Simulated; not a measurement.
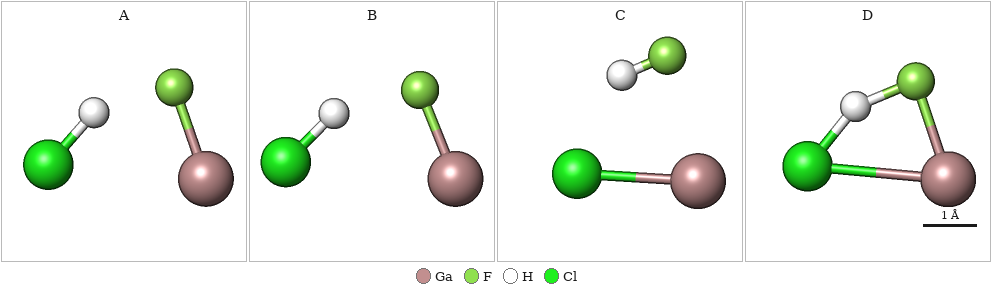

4 geometries from a converged minimum-energy path of GaHClF, shuffled. Style: ball-and-stick. Shown face on.

All numbers below come from UKS B3LYP-D4/def2-SVP. Run with 7 movable images; climbing image; force threshold 0.03 eV/Å; iteration limit 60; starting path through a guess of the saddle point.

Question: Which of them lies highest in energy?

Answer: D. In order along the path, whose images run from 0 to 8: B (image 0, 0.0 kcal/mol), A (image 1, +0.3 kcal/mol), D (image 3, +2.4 kcal/mol), C (image 8, −4.8 kcal/mol). Breaking: F–Ga (1.84 → 2.48 Å), Cl–H (1.32 → 2.08 Å). Forming: F–H (1.72 → 0.95 Å), Cl–Ga (3.30 → 2.34 Å).

Of two timed runs behind this, the shorter needed 30 s of wall time and the longer 1.7 min, on 2 threads of Intel Xeon Platinum 8259CL (Skylake/Cascade Lake). The hosts were shared with other jobs. The program was a development build.
